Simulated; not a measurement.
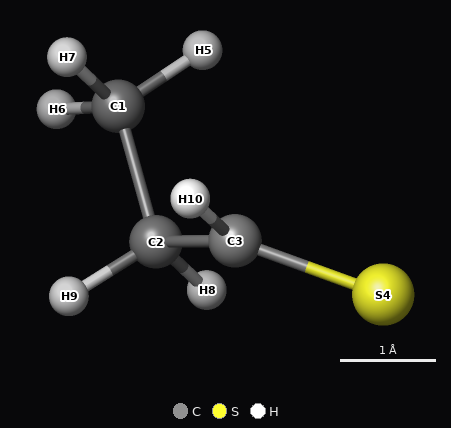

Figure 1. The starting structure (ball-and-stick view, seen at a tilt; atoms are numbered from 1 in the order of the input). Bond lengths as drawn: C–C 1.49 to 1.54 Å, C–H 1.09 to 1.10 Å and C–S 1.66 Å.

Nudged elastic band, with input and output: C₃H₆S (part 1 of 2)

C₃H₆S, computed with RKS PBE0-D4/6-31G.

It belongs to a series of runs on one base structure; here: band between the two ends. Figures and captions count atoms from 1; the log counts them from 0 in places.

## Input
```yaml
crystal:
  periodic: [false, false, false]
  atoms:
    - { symbol: C, position_ang: [-0.553515, 1.047972, 0.050459] }
    - { symbol: C, position_ang: [-0.203298, -0.406039, 0.413723] }
    - { symbol: C, position_ang: [0.95111, -0.900643, -0.384832] }
    - { symbol: S, position_ang: [0.937047, -2.188499, -1.439605] }
    - { symbol: H, position_ang: [-0.867202, 1.119411, -0.995374] }
    - { symbol: H, position_ang: [-1.37274, 1.408298, 0.679863] }
    - { symbol: H, position_ang: [0.304298, 1.713777, 0.195869] }
    - { symbol: H, position_ang: [-1.066716, -1.061992, 0.268912] }
    - { symbol: H, position_ang: [0.074406, -0.44685, 1.479236] }
    - { symbol: H, position_ang: [1.879609, -0.336635, -0.265349] }
basis:
  gaussian: { orbitals: "6-31G" }
hamiltonian:
  xc: pbe0
  dispersion: d4
neb:
  order_check: false
  images: 9
  f_tol: 0.05
  max_iterations: 60
  final_atoms:
    - { symbol: C, position_ang: [-0.58449294, 1.29026768, 0.08366261] }
    - { symbol: C, position_ang: [0.28448534, 0.23044369, 0.67923354] }
    - { symbol: C, position_ang: [0.62629712, -0.92979437, 0.11238498] }
    - { symbol: S, position_ang: [0.13296665, -1.40277232, -1.58274624] }
    - { symbol: H, position_ang: [-1.14475217, 0.912735, -0.77729132] }
    - { symbol: H, position_ang: [-1.29921803, 1.67122747, 0.82253358] }
    - { symbol: H, position_ang: [0.01269987, 2.14767797, -0.25569419] }
    - { symbol: H, position_ang: [0.08961938, -2.75781273, -1.35766635] }
    - { symbol: H, position_ang: [0.68996653, 0.42923198, 1.67112514] }
    - { symbol: H, position_ang: [1.27542727, -1.64240437, 0.60736024] }
  initial_path:
    images:
      - { positions_ang: [[-0.553515, 1.047972, 0.050459], [-0.203298, -0.406039, 0.413723], [0.95111, -0.900643, -0.384832], [0.937047, -2.188499, -1.439605], [-0.867202, 1.119411, -0.995374], [-1.37274, 1.408298, 0.679863], [0.304298, 1.713777, 0.195869], [-1.066716, -1.061992, 0.268912], [0.074406, -0.44685, 1.479236], [1.879609, -0.336635, -0.265349]] }
      - { positions_ang: [[-0.54803745, 1.05464081, 0.06234491], [-0.21509249, -0.38297777, 0.4406316], [0.92161339, -0.89424773, -0.37215625], [0.88060726, -2.18792643, -1.41404978], [-0.88128736, 1.12165056, -0.98659479], [-1.36652406, 1.44379721, 0.69124417], [0.31238086, 1.72386091, 0.18568044], [-0.97085222, -1.17910065, 0.14489545], [0.08181473, -0.40768945, 1.50800894], [1.86837634, -0.34320745, -0.2571027]] }
      - { positions_ang: [[-0.54255989, 1.06130962, 0.07423082], [-0.22688698, -0.35991655, 0.4675402], [0.89211678, -0.88785246, -0.3594805], [0.82416752, -2.18735385, -1.38849455], [-0.89537271, 1.12389012, -0.97781557], [-1.36030813, 1.47929642, 0.70262534], [0.32046372, 1.73394482, 0.17549188], [-0.87498844, -1.2962093, 0.02087891], [0.08922345, -0.36852891, 1.53678187], [1.85714368, -0.3497799, -0.24885639]] }
      - { positions_ang: [[-0.53708234, 1.06797842, 0.08611673], [-0.23868148, -0.33685532, 0.4944488], [0.86262017, -0.88145719, -0.34680475], [0.76772778, -2.18678128, -1.36293933], [-0.90945807, 1.12612968, -0.96903636], [-1.35409219, 1.51479563, 0.71400651], [0.32854659, 1.74402873, 0.16530332], [-0.77912466, -1.41331795, -0.10313764], [0.09663218, -0.32936836, 1.56555481], [1.84591101, -0.35635235, -0.24061009]] }
      - { positions_ang: [[-0.53160478, 1.07464723, 0.09800264], [-0.25047597, -0.3137941, 0.5213574], [0.83312356, -0.87506193, -0.334129], [0.71128804, -2.18620871, -1.33738411], [-0.92354343, 1.12836924, -0.96025714], [-1.34787625, 1.55029484, 0.72538768], [0.33662945, 1.75411264, 0.15511477], [-0.68326088, -1.5304266, -0.22715419], [0.1040409, -0.29020782, 1.59432774], [1.83467835, -0.3629248, -0.23236379]] }
      - { positions_ang: [[-0.52612723, 1.08131604, 0.10988854], [-0.26227046, -0.29073287, 0.54826601], [0.80362695, -0.86866666, -0.32145326], [0.6548483, -2.18563614, -1.31182888], [-0.93762878, 1.1306088, -0.95147793], [-1.34166031, 1.58579405, 0.73676885], [0.34471231, 1.76419654, 0.14492621], [-0.5873971, -1.64753525, -0.35117073], [0.11144963, -0.25104727, 1.62310068], [1.82344569, -0.36949725, -0.22411748]] }
      - { positions_ang: [[-0.53780037, 1.12310637, 0.10464336], [-0.1529193, -0.18649756, 0.57445951], [0.76816099, -0.8808922, -0.23468561], [0.55047197, -2.02906337, -1.36601236], [-0.97905346, 1.08703404, -0.9166406], [-1.33317186, 1.60288073, 0.75392179], [0.27830982, 1.84089283, 0.06480213], [-0.4519938, -1.86959075, -0.55246986], [0.22715301, -0.11499142, 1.63270557], [1.713842, -0.62407867, -0.05782194]] }
      - { positions_ang: [[-0.54947351, 1.1648967, 0.09939817], [-0.04356814, -0.08226225, 0.60065302], [0.73269502, -0.89311774, -0.14791796], [0.44609564, -1.87249061, -1.42019583], [-1.02047814, 1.04345928, -0.88180328], [-1.3246834, 1.61996742, 0.77107474], [0.21190733, 1.91758911, -0.01532195], [-0.31659051, -2.09164624, -0.75376898], [0.34285639, 0.02106443, 1.64231046], [1.60423832, -0.87866009, 0.10847361]] }
      - { positions_ang: [[-0.56114666, 1.20668702, 0.09415298], [0.06578302, 0.02197307, 0.62684652], [0.69722905, -0.90534329, -0.06115031], [0.34171931, -1.71591785, -1.4743793], [-1.06190282, 0.99988452, -0.84696596], [-1.31619494, 1.6370541, 0.78822769], [0.14550485, 1.9942854, -0.09544603], [-0.18118721, -2.31370174, -0.9550681], [0.45855977, 0.15712028, 1.65191536], [1.49463463, -1.13324152, 0.27476915]] }
      - { positions_ang: [[-0.5728198, 1.24847735, 0.0889078], [0.17513418, 0.12620838, 0.65304003], [0.66176308, -0.91756883, 0.02561734], [0.23734298, -1.55934508, -1.52856277], [-1.10332749, 0.95630976, -0.81212864], [-1.30770649, 1.65414079, 0.80538063], [0.07910236, 2.07098168, -0.17557011], [-0.04578392, -2.53575724, -1.15636722], [0.57426315, 0.29317613, 1.66152025], [1.38503095, -1.38782294, 0.4410647]] }
      - { positions_ang: [[-0.58449294, 1.29026768, 0.08366261], [0.28448534, 0.23044369, 0.67923354], [0.62629712, -0.92979437, 0.11238498], [0.13296665, -1.40277232, -1.58274624], [-1.14475217, 0.912735, -0.77729132], [-1.29921803, 1.67122747, 0.82253358], [0.01269987, 2.14767797, -0.25569419], [0.08961938, -2.75781273, -1.35766635], [0.68996653, 0.42923198, 1.67112514], [1.27542727, -1.64240437, 0.60736024]] }
```

Launched with:
```bash
dft run input.yaml --threads 1 --pin off --max-ram 2048MiB --backend cpu --events-out ev --progress --plain --runs-dir out
```

## What the program printed
```
Engine: dft, aarch64-unknown-linux-gnu
Functional definition: PBE0
  parameter a = 0.25
  parameter kappa = 0.804
  parameter beta = 0.06672455060314922
  exchange = (1 - a)*pbe_x(kappa = kappa, mu = beta*pi^2/3) + a*exact_x
  correlation = pbe_c(beta = beta)
767 factors; integrals over basis functions are off by at most 1.7e-4 eV
mean field evaluation 1: about -14030.7074 eV, gradient 3.7e1 eV
mean field evaluation 2: about -14029.1318 eV, gradient 4.3e1 eV
mean field evaluation 4: about -14034.0308 eV, gradient 2.0e0 eV
mean field evaluation 8: about -14034.0319 eV, gradient 6.8e-3 eV
mean field -14034.03186257 eV, -515.7411583409 hartree, gradient 3.3e-5 eV, S^2 0.000000; 0 other end points of the search recorded, 0 dependent functions left out
the calculation of the forces begins
reference -14034.03188123 eV, -515.7411590268 hartree; 20, 20 occupied and 32, 32 virtual orbitals, 767 factors
767 factors; integrals over basis functions are off by at most 2.9e-4 eV
mean field evaluation 16: about -14028.8227 eV, gradient 4.2e1 eV
mean field -14033.75796413 eV, -515.7310927591 hartree, gradient 2.9e-5 eV, S^2 0.000000; 0 other end points of the search recorded, 0 dependent functions left out
[... from here on the field's lines of each further geometry are left out, up to the last ...]
NEB iter   1: max|band force component| = 2.185e1 eV/Å  barrier→ = 7.6475 eV  barrier← = 7.3814 eV  Δτ_max = 0.1988 Å  (265 SCF iters)
NEB iter   2: max|band force component| = 6.212e0 eV/Å  barrier→ = 3.7873 eV  barrier← = 3.5212 eV  Δτ_max = 0.1975 Å  (281 SCF iters)
NEB iter   3: max|band force component| = 3.471e0 eV/Å  barrier→ = 3.6212 eV  barrier← = 3.3551 eV  Δτ_max = 0.1983 Å  (266 SCF iters)
NEB iter   4: max|band force component| = 3.114e0 eV/Å  barrier→ = 3.1194 eV  barrier← = 2.8533 eV  Δτ_max = 0.1980 Å  (269 SCF iters)
NEB iter   5: max|band force component| = 2.643e0 eV/Å  barrier→ = 2.9315 eV  barrier← = 2.6654 eV  Δτ_max = 0.1955 Å  (254 SCF iters)
NEB iter   6: max|band force component| = 2.254e0 eV/Å  barrier→ = 2.9222 eV  barrier← = 2.6562 eV  Δτ_max = 0.2000 Å  (247 SCF iters)
NEB iter   7: max|band force component| = 1.667e0 eV/Å  barrier→ = 2.9102 eV  barrier← = 2.6442 eV  Δτ_max = 0.1020 Å  (249 SCF iters)
NEB iter   8: max|band force component| = 1.046e0 eV/Å  barrier→ = 2.7902 eV  barrier← = 2.5241 eV  Δτ_max = 0.1008 Å  (228 SCF iters)
NEB iter   9: max|band force component| = 1.893e0 eV/Å  barrier→ = 2.6619 eV  barrier← = 2.3958 eV  CI = image 4  Δτ_max = 0.1990 Å  (233 SCF iters)
NEB iter  10: max|band force component| = 1.768e0 eV/Å  barrier→ = 2.8413 eV  barrier← = 2.5753 eV  CI = image 4  Δτ_max = 0.1693 Å  (246 SCF iters)
NEB iter  11: max|band force component| = 4.089e-1 eV/Å  barrier→ = 2.8634 eV  barrier← = 2.5973 eV  CI = image 4  Δτ_max = 0.0615 Å  (240 SCF iters)
NEB iter  12: max|band force component| = 2.038e-1 eV/Å  barrier→ = 2.8674 eV  barrier← = 2.6013 eV  CI = image 4  Δτ_max = 0.0779 Å  (236 SCF iters)
NEB iter  13: max|band force component| = 6.860e-2 eV/Å  barrier→ = 2.8658 eV  barrier← = 2.5997 eV  CI = image 4  Δτ_max = 0.1761 Å  (219 SCF iters)
NEB iter  14: max|band force component| = 1.161e-1 eV/Å  barrier→ = 2.8656 eV  barrier← = 2.5995 eV  CI = image 4  Δτ_max = 0.0137 Å  (211 SCF iters)
NEB iter  15: max|band force component| = 7.424e-2 eV/Å  barrier→ = 2.8654 eV  barrier← = 2.5994 eV  CI = image 4  Δτ_max = 0.0183 Å  (189 SCF iters)
the calculation of the forces begins
reference -14033.73816490 eV, -515.7303651505 hartree; 20, 20 occupied and 32, 32 virtual orbitals, 767 factors
767 factors; integrals over basis functions are off by at most 1.7e-4 eV
mean field evaluation 1152: about -14025.4486 eV, gradient 4.5e1 eV
mean field -14031.15331196 eV, -515.6353735574 hartree, gradient 1.7e-5 eV, S^2 0.000000; 1 other end points of the search recorded, 0 dependent functions left out
the calculation of the forces begins
reference -14031.15333049 eV, -515.6353742380 hartree; 20, 20 occupied and 32, 32 virtual orbitals, 767 factors
NEB iter  16: max|band force component| = 2.757e-2 eV/Å  barrier→ = 2.8654 eV  barrier← = 2.5993 eV  CI = image 4  Δτ_max = 0.0000 Å  (414 SCF iters)
```

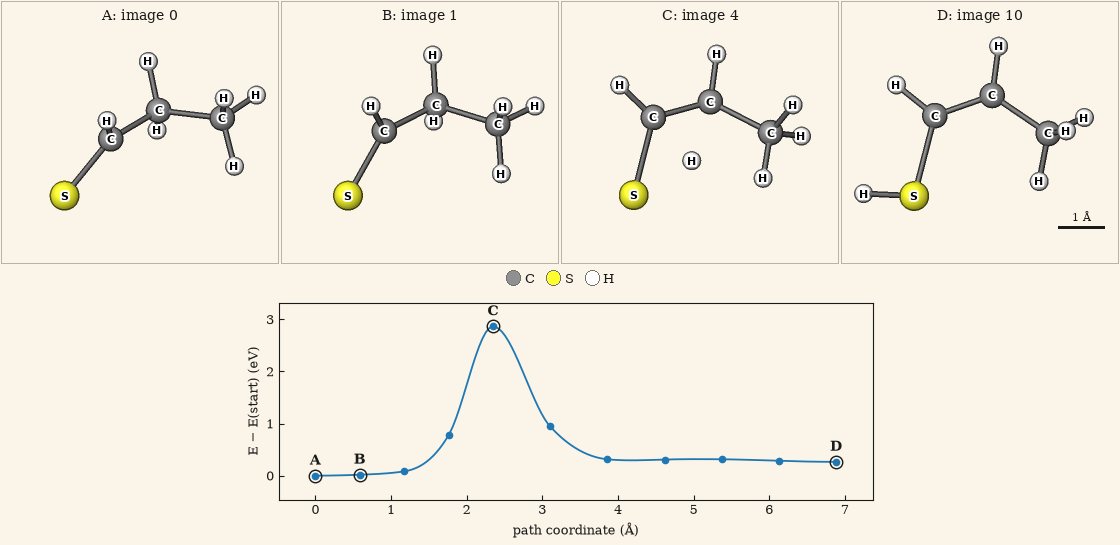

Figure 2. Images of the last band (counted from 0; ball-and-stick, seen at a tilt) above the energy along the path; the line is a cubic interpolation that uses the forces. The highest image is number 4, 2.865 eV above the start and 2.599 eV above the end (the climbing image); the end lies 0.266 eV above the start. The path is 6.88 Å long. The band converged in 16 iterations.

The PBE0-D4/6-31G path search behind this (10 atoms in its input) took 5.8 min of wall time on one thread of Arm Neoverse V1, with a peak memory of 0.12 GiB. The host was shared, and the program was a development build.
